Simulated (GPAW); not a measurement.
**AlN (honeycomb monolayer): sheet polarisability**

Aim: the sheet polarisability of AlN (honeycomb monolayer), with and without local fields.

Program: GPAW 26.7.0. Level of theory: LDA and many-body steps on it, plane waves. Results are calculated unless marked as measured.

## (1) Set-up

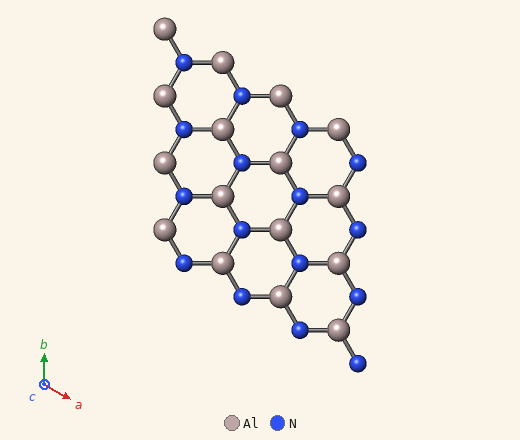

The starting structure, seen from above (aluminium light grey, nitrogen blue). 4×4×1 cells are drawn.

The cell holds 2 atoms: 1 Al and 1 N. Cell: a = 3.092 Å, b = 3.092 Å, c = 11.400 Å, α = 90.0°, β = 90.0°, γ = 120.0°. Vacuum lies along c.

Coordinates:

```xyz
2
Lattice="3.0918 0.0000 0.0000 -1.5459 2.6776 0.0000 0.0000 0.0000 11.4000" Properties=species:S:1:pos:R:3
Al    0.0000    1.7851    5.7000
N     1.5459    0.8925    5.7000
```

The structure was relaxed with LDA. The runs that relaxed it are not among those shown.

## (2) Empty states on the mesh, 18×18×1 mesh, 52 bands

This step: GPAW 26.7.0; DFT, LDA, plane waves, PAW.

The sums over transitions need many empty states on a uniform mesh; this step solves for them.

run.py

```python
import json
import numpy as np
from gpaw.mpi import world
from gpaw import GPAW

calc = GPAW('gs.gpw').fixed_density(kpts={'size': (18, 18, 1), 'gamma': True},
    nbands=60,
    convergence={'bands': 52},
    txt='nscf.txt')
calc.write('full.gpw', mode='all')
res = {}
kpts = calc.get_ibz_k_points()
res['kpts'] = kpts
res['eigenvalues'] = [calc.get_eigenvalues(kpt=k) for k in range(len(kpts))]
res['n_electrons'] = calc.get_number_of_electrons()

if world.rank == 0:
    with open('result.json', 'w') as f:
        json.dump(res, f, default=lambda x: x.tolist())
```

The run is started by

```
mpirun -n 16 gpaw python run.py
```

Numbers of over 12 decimals in the logs are rounded to 6 here.

What it wrote:

```text
Diagonalizing LCAO Hamiltonian
Converting LCAO to pw mode
convergence criteria:
- Maximum integral of absolute [eigenst]ate change: 4e-08 eV^2 / valence electron
maximum number of iterations: 100

SCF iterations
|iter     |     time |      energy | eigst |  dens |
|iter:   1|  |             | +4.32 |       |
|iter:   2|  |             | +2.96 |       |
|iter:   3|  |             | +1.82 |       |
[...]
|iter:  12|  |             | -6.86 |       |
|iter:  13|  |             | -7.31 |       |
|iter:  14|  |             | -7.66c|       |
SCF steps: 14
  __  _  _
 | _ |_)|_||  |
 |__||  | ||/\| - 26.7.0

Input parameters:
  mode=PW(ecut=600.0),
  convergence={'bands': 52},
  gpts=array([18, 18, 70]),
  kpts=MonkhorstPack(size=(18, 18, 1), gamma=True),
  maxiter=100,
  nbands=60,
  occupations=Occupations(name='fermi-dirac', width=0.001, fixmagmom=False),
  parallel={},
  xc=XC(name='LDA')
# Writing to full.gpw (mode='all')
  [... matrices ...]

timing:  # [seconds]
  Total: 0.120  # ━━━━━━━━━━━━━━━━━━━━━━━━━━━━━━━━━━━━━━━━━━━━━━━━━━━━━━━━━━━
```

It took 14 s on 16 MPI ranks of Arm Neoverse V2, shared host; peak memory 2.6 GiB; 3.5 min of CPU time.

Numbers from this step:

```yaml
gap: 3.003 eV
k_of_the_valence_top: 0.3333, 0.3333, 0
k_of_the_conduction_bottom: 0, 0, 0
least_direct_gap: 3.697 eV
k_points_computed: 37
lowest_point_of_the_top_converged_band_above_the_valence_top: 33.25 eV
```

On this mesh the gap is 3.003 eV.

## (3) RPA response

The response function is computed on a frequency grid, with local fields up to the given cutoff.

This step: linear response, RPA, on LDA, plane waves, PAW.

run.py

```python
import json
import numpy as np
from gpaw.mpi import world
from gpaw.response.df import DielectricFunction

df = DielectricFunction('full.gpw',
    ecut=50,
    nbands=52,
    eta=0.2,
    frequencies={'type': 'nonlinear', 'domega0': 0.05, 'omega2': 10.0},
    intraband=False,
    truncation='2D',
    txt='df.txt')
res = {'optical': {}, 'eels': []}
for d in 'x':
    y0, y = df.get_polarizability(direction=d, xc='RPA', filename=None)
    res['optical'][d] = [y0.real, y0.imag, y.real, y.imag]
res['w'] = df.get_frequencies()
for q_c in [[0.0555555556, 0, 0], [0.2222222222, 0, 0], [0.5, 0, 0], [0.7777777778, 0, 0], [1.2222222222, 0, 0]]:
    res['eels'].append(df.get_eels_spectrum(q_c=q_c, xc='RPA', filename=None))

if world.rank == 0:
    with open('result.json', 'w') as f:
        json.dump(res, f, default=lambda x: x.tolist())
```

The run is started by

```
mpirun -n 16 gpaw python run.py
```

What it wrote:

```text
Using integrator: PointIntegrator
NonLinearFrequencyDescriptor(from 0.000 to 54.704 eV, 336 points)
Nonperiodic BCs:  [False False  True]
Using integrator: PointIntegrator
NonLinearFrequencyDescriptor(from 0.000 to 54.704 eV, 336 points)
Nonperiodic BCs:  [False False  True]

Calculating chi0 body with:
    Ground state adapter containing:
    Number of spins: 1
    Number of kpoints: 324
    Number of irreducible kpoints: 37
    Number of completely occupied states: 4
    Number of partially occupied states: 4
    Occupied states memory: 1.38427734375 M / cpu

    Linear response parametrization:
    q_c: [0.0, 0.0, 0.0]
    Number of frequency points: 336
    Planewave cutoff: 50.0
    Number of bands: 52
    Number of planewaves: 79
    Broadening (eta): 0.2
    comm.size: 16
    kncomm.size: 16
    blockcomm.size: 1

    Memory estimate of potentially large arrays:
        chi0_wGG: 31.997314453125 M / cpu
Integrating chi0 body.

Symmetries of q_c:
    Direct symmetries (Uq -> q): 12
    Indirect symmetries (TUq -> q): 12
In total 24 allowed symmetries.

  [... matrices ...]
37 groups of equivalent kpoints. 88.580247% reduction.

Integral kind: spectral function

Calculating chi0 optical extensions with:
    Ground state adapter containing:
    Number of spins: 1
    Number of kpoints: 324
    Number of irreducible kpoints: 37
    Number of completely occupied states: 4
    Number of partially occupied states: 4
    Occupied states memory: 1.38427734375 M / cpu

    Linear response parametrization:
    Number of frequency points: 336
    Planewave cutoff: 50.0
    Number of bands: 52
    Number of planewaves: 79
    Broadening (eta): 0.2
Integrating chi0 head and wings.

Symmetries of q_c:
    Direct symmetries (Uq -> q): 12
    Indirect symmetries (TUq -> q): 12
In total 24 allowed symmetries.

  [... matrices ...]
37 groups of equivalent kpoints. 88.580247% reduction.

Integral kind: spectral function wings

Calculating chi0 body with:
    Ground state adapter containing:
    Number of spins: 1
    Number of kpoints: 324
    Number of irreducible kpoints: 37
    Number of completely occupied states: 4
    Number of partially occupied states: 4
    Occupied states memory: 1.38427734375 M / cpu

    Linear response parametrization:
    q_c: [0.0555555556, 0.0, 0.0]
    Number of frequency points: 336
    Planewave cutoff: 50.0
    Number of bands: 52
    Number of planewaves: 73
    Broadening (eta): 0.2
    comm.size: 16
    kncomm.size: 16
    blockcomm.size: 1

    Memory estimate of potentially large arrays:
        chi0_wGG: 27.321533203125 M / cpu
Integrating chi0 body.

Symmetries of q_c:
    Direct symmetries (Uq -> q): 4
    Indirect symmetries (TUq -> q): 0
In total 4 allowed symmetries.

  [... matrices ...]
171 groups of equivalent kpoints. 47.222222% reduction.

Integral kind: spectral function

[... 4 further calls ...]
```

It took 14 s on 16 MPI ranks; peak memory 4.8 GiB; 3 min of CPU time.

Numbers from this step:

```yaml
static_polarisability_of_the_sheet_a: 0.8431
the_same_without_local_fields: 0.9221
```

The static value is 0.84.

The Im polarisability of the sheet has structure finer than the step of the table below, so its rows give means over 2.5 eV, whole bins alone (the curve runs from 0 to 39.8 eV). Peaks (eV: height): xx, no local fields 6.00: 2.70, 10.20: 1.49; xx, local fields 6.00: 2.18, 10.20: 1.22.

RPA, broadening 0.2 eV. The Im polarisability of the sheet by photon energy; means over each step:

```
photon energy (eV)  xx, no local fields (Å)  xx, local fields (Å)
               2.5                   0.0658                0.0644
               5.0                     1.05                 0.887
               7.5                     1.08                  1.06
              10.0                     1.06                 0.892
              12.5                    0.689                 0.628
              15.0                    0.315                 0.339
              17.5                    0.147                 0.168
              20.0                   0.0842                0.0928
              22.5                   0.0613                0.0603
              25.0                   0.0520                0.0435
              27.5                   0.0634                0.0497
              30.0                   0.0699                0.0516
              32.5                   0.0403                0.0604
              35.0                   0.0326                0.0543
              37.5                   0.0259                0.0546
```

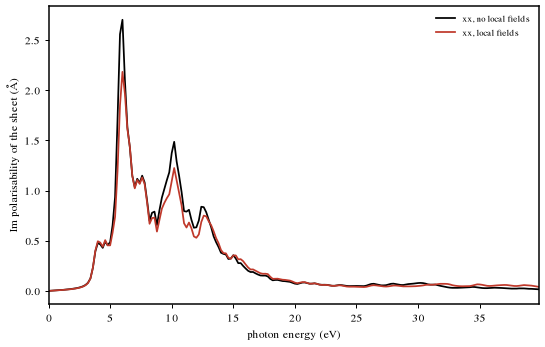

Im polarisability of the sheet, plotted against photon energy.

## (4) RPA response, fewer bands (18×18×1 mesh, 6 bands, screening to 50 eV, broadening 0.2 eV)

run.py, as its differences from that of step 3:

```diff
@@ -7,3 +7,3 @@
     ecut=50,
-    nbands=52,
+    nbands=6,
     eta=0.2,
@@ -18,3 +18,3 @@
 res['w'] = df.get_frequencies()
-for q_c in [[0.0555555556, 0, 0], [0.2222222222, 0, 0], [0.5, 0, 0], [0.7777777778, 0, 0], [1.2222222222, 0, 0]]:
+for q_c in []:
     res['eels'].append(df.get_eels_spectrum(q_c=q_c, xc='RPA', filename=None))
```

The run is started by

```
mpirun -n 16 gpaw python run.py
```

What it wrote:

```text
Using integrator: PointIntegrator
NonLinearFrequencyDescriptor(from 0.000 to 21.961 eV, 231 points)
Nonperiodic BCs:  [False False  True]
Using integrator: PointIntegrator
NonLinearFrequencyDescriptor(from 0.000 to 21.961 eV, 231 points)
Nonperiodic BCs:  [False False  True]

Calculating chi0 body with:
    Ground state adapter containing:
    Number of spins: 1
    Number of kpoints: 324
    Number of irreducible kpoints: 37
    Number of completely occupied states: 4
    Number of partially occupied states: 4
    Occupied states memory: 1.38427734375 M / cpu

    Linear response parametrization:
    q_c: [0.0, 0.0, 0.0]
    Number of frequency points: 231
    Planewave cutoff: 50.0
    Number of bands: 6
    Number of planewaves: 79
    Broadening (eta): 0.2
    comm.size: 16
    kncomm.size: 16
    blockcomm.size: 1

    Memory estimate of potentially large arrays:
        chi0_wGG: 21.998154 M / cpu
Integrating chi0 body.

Symmetries of q_c:
    Direct symmetries (Uq -> q): 12
    Indirect symmetries (TUq -> q): 12
In total 24 allowed symmetries.

  [... matrices ...]
37 groups of equivalent kpoints. 88.580247% reduction.

Integral kind: spectral function

Calculating chi0 optical extensions with:
    Ground state adapter containing:
    Number of spins: 1
    Number of kpoints: 324
    Number of irreducible kpoints: 37
    Number of completely occupied states: 4
    Number of partially occupied states: 4
    Occupied states memory: 1.38427734375 M / cpu

    Linear response parametrization:
    Number of frequency points: 231
    Planewave cutoff: 50.0
    Number of bands: 6
    Number of planewaves: 79
    Broadening (eta): 0.2
Integrating chi0 head and wings.

Symmetries of q_c:
    Direct symmetries (Uq -> q): 12
    Indirect symmetries (TUq -> q): 12
In total 24 allowed symmetries.

  [... matrices ...]
37 groups of equivalent kpoints. 88.580247% reduction.

Integral kind: spectral function wings
```

Run time: 2.9 s. Hardware: 16 MPI ranks; peak memory 2.9 GiB.

This step gave:

```
static polarisability of the sheet (Å) : 0.5553
the same without local fields          : 0.5736
```

## (5) RPA response, scissors (18×18×1 mesh, 52 bands, screening to 50 eV, broadening 0.2 eV)

run.py, as its differences from that of step 4:

```diff
@@ -7,3 +7,3 @@
     ecut=50,
-    nbands=6,
+    nbands=52,
     eta=0.2,
@@ -12,2 +12,3 @@
     truncation='2D',
+    eshift=1.5,
     txt='df.txt')
```

The run is started by

```
mpirun -n 16 gpaw python run.py
```

What it wrote:

```text
Using integrator: PointIntegrator
NonLinearFrequencyDescriptor(from 0.000 to 54.704 eV, 336 points)
Nonperiodic BCs:  [False False  True]
Using integrator: PointIntegrator
NonLinearFrequencyDescriptor(from 0.000 to 54.704 eV, 336 points)
Nonperiodic BCs:  [False False  True]

Calculating chi0 body with:
    Ground state adapter containing:
    Number of spins: 1
    Number of kpoints: 324
    Number of irreducible kpoints: 37
    Number of completely occupied states: 4
    Number of partially occupied states: 4
    Occupied states memory: 1.38427734375 M / cpu

    Linear response parametrization:
    q_c: [0.0, 0.0, 0.0]
    Number of frequency points: 336
    Planewave cutoff: 50.0
    Number of bands: 52
    Number of planewaves: 79
    Broadening (eta): 0.2
    comm.size: 16
    kncomm.size: 16
    blockcomm.size: 1

    Memory estimate of potentially large arrays:
        chi0_wGG: 31.997314453125 M / cpu
Integrating chi0 body.

Symmetries of q_c:
    Direct symmetries (Uq -> q): 12
    Indirect symmetries (TUq -> q): 12
In total 24 allowed symmetries.

  [... matrices ...]
37 groups of equivalent kpoints. 88.580247% reduction.

Integral kind: spectral function

Calculating chi0 optical extensions with:
    Ground state adapter containing:
    Number of spins: 1
    Number of kpoints: 324
    Number of irreducible kpoints: 37
    Number of completely occupied states: 4
    Number of partially occupied states: 4
    Occupied states memory: 1.38427734375 M / cpu

    Linear response parametrization:
    Number of frequency points: 336
    Planewave cutoff: 50.0
    Number of bands: 52
    Number of planewaves: 79
    Broadening (eta): 0.2
Integrating chi0 head and wings.

Symmetries of q_c:
    Direct symmetries (Uq -> q): 12
    Indirect symmetries (TUq -> q): 12
In total 24 allowed symmetries.

  [... matrices ...]
37 groups of equivalent kpoints. 88.580247% reduction.

Integral kind: spectral function wings
```

Elapsed: 3.7 s, on 16 MPI ranks; peak memory 3.1 GiB.

This step gave:

- static polarisability of the sheet (Å): 0.7049
- the same without local fields: 0.7667

The static value is 0.70.

The Im polarisability of the sheet has structure finer than the step of the table below, so its rows give means over 2.5 eV, whole bins alone (the curve runs from 0 to 39.8 eV). Peaks (eV: height): xx, no local fields 7.40: 2.72, 11.60: 1.46; xx, local fields 7.60: 2.14, 11.80: 1.19.

RPA, broadening 0.2 eV. Table of Im polarisability of the sheet by photon energy; means over each step:

```
photon energy (eV)  xx, no local fields (Å)  xx, local fields (Å)
               2.5                   0.0145                0.0134
               5.0                    0.241                 0.245
               7.5                     1.40                  1.23
              10.0                    0.928                 0.861
              12.5                    0.966                 0.811
              15.0                    0.555                 0.550
              17.5                    0.238                 0.269
              20.0                    0.115                 0.132
              22.5                   0.0738                0.0777
              25.0                   0.0542                0.0515
              27.5                   0.0565                0.0464
              30.0                   0.0656                0.0480
              32.5                   0.0638                0.0617
              35.0                   0.0341                0.0548
              37.5                   0.0296                0.0574
```

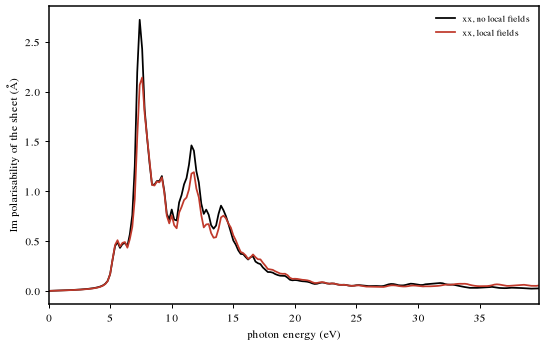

Im polarisability of the sheet against photon energy.

## (6) RPA response, q off the mesh (18×18×1 mesh, 52 bands, screening to 30 eV, broadening 0.2 eV)

run.py, as its differences from that of step 5:

```diff
@@ -6,3 +6,3 @@
 df = DielectricFunction('full.gpw',
-    ecut=50,
+    ecut=30,
     nbands=52,
@@ -12,3 +12,2 @@
     truncation='2D',
-    eshift=1.5,
     txt='df.txt')
@@ -19,3 +18,3 @@
 res['w'] = df.get_frequencies()
-for q_c in []:
+for q_c in [[0.137, 0, 0]]:
     res['eels'].append(df.get_eels_spectrum(q_c=q_c, xc='RPA', filename=None))
```

The run is started by

```
mpirun -n 16 gpaw python run.py
```

What it wrote:

```text
Using integrator: PointIntegrator
NonLinearFrequencyDescriptor(from 0.000 to 54.704 eV, 336 points)
Nonperiodic BCs:  [False False  True]
Using integrator: PointIntegrator
NonLinearFrequencyDescriptor(from 0.000 to 54.704 eV, 336 points)
Nonperiodic BCs:  [False False  True]

Calculating chi0 body with:
    Ground state adapter containing:
    Number of spins: 1
    Number of kpoints: 324
    Number of irreducible kpoints: 37
    Number of completely occupied states: 4
    Number of partially occupied states: 4
    Occupied states memory: 1.38427734375 M / cpu

[...]
Planewave cutoff: 30.0
    Number of bands: 52
    Number of planewaves: 45
    Broadening (eta): 0.2
    comm.size: 16
    kncomm.size: 16
    blockcomm.size: 1

    Memory estimate of potentially large arrays:
        chi0_wGG: 10.382080078125 M / cpu
Integrating chi0 body.

Symmetries of q_c:
    Direct symmetries (Uq -> q): 4
    Indirect symmetries (TUq -> q): 0
In total 4 allowed symmetries.

  [... matrices ...]
171 groups of equivalent kpoints. 47.222222% reduction.

Integral kind: spectral function

--- the script ended with ---
ValueError: Requested k-point is not on the grid. Please check that your q-points of interest are commensurate with the k-point grid.
```

Run time: 13 s. Hardware: 16 MPI ranks; peak memory 4.1 GiB.

The run stopped with an error after 13 s.

The program's words: ValueError: Requested k-point is not on the grid. Please check that your q-points of interest are commensurate with the k-point grid.

The fault put into this input: q off the mesh.

## (7) The runs together

Times are wall times on 16 MPI ranks of Arm Neoverse V2, shared host, good to a factor of about two.

The polarisability of a sheet is α = (ε − 1) L / 4π, with L the height of the cell, and does not depend on L.

```
                                                                                     run  static polarisability (Å)  without local fields   time
                                                                            RPA response                       0.84                  0.92   14 s
RPA response, fewer bands (18×18×1 mesh, 6 bands, screening to 50 eV, broadening 0.2 eV)                       0.56                  0.57  2.9 s
  RPA response, scissors (18×18×1 mesh, 52 bands, screening to 50 eV, broadening 0.2 eV)                       0.70                  0.77  3.7 s
```

## (8) Summary of results

* RPA response: static polarisability (Å) 0.84
* RPA response, fewer bands (18×18×1 mesh, 6 bands, screening to 50 eV, broadening 0.2 eV): static polarisability (Å) 0.56
* RPA response, scissors (18×18×1 mesh, 52 bands, screening to 50 eV, broadening 0.2 eV): static polarisability (Å) 0.70

**Reading.** In the optical limit the electronic static polarisability (Å) is 0.84, against 0.92 without local fields. RPA response, fewer bands (18×18×1 mesh, 6 bands, screening to 50 eV, broadening 0.2 eV): static polarisability (Å) = 0.56. RPA response, scissors (18×18×1 mesh, 52 bands, screening to 50 eV, broadening 0.2 eV): static polarisability (Å) = 0.70. ε(0) converges slowly with a Γ-centred mesh, and this one is not shown settled. Unless a shift is named, the levels are those of the density functional, and only a kernel with a long-range part can bind an exciton.

[Paths, hosts, dates, memory and timing lines, banners, echoed tables and standing remarks are left out of the program output.]

[Logs are printed without paths, hosts, clocks, repeated set-up lines and the standing remarks that a program may print on its own settings, such as how far it seeks lower states.]

[Runs of the session that timed out or met a known fault of the program may be left out.]

[Hosts, paths, dates, database ids (printed as entryN), source tags and the programs' standing remarks are cut or masked in the printed files.]
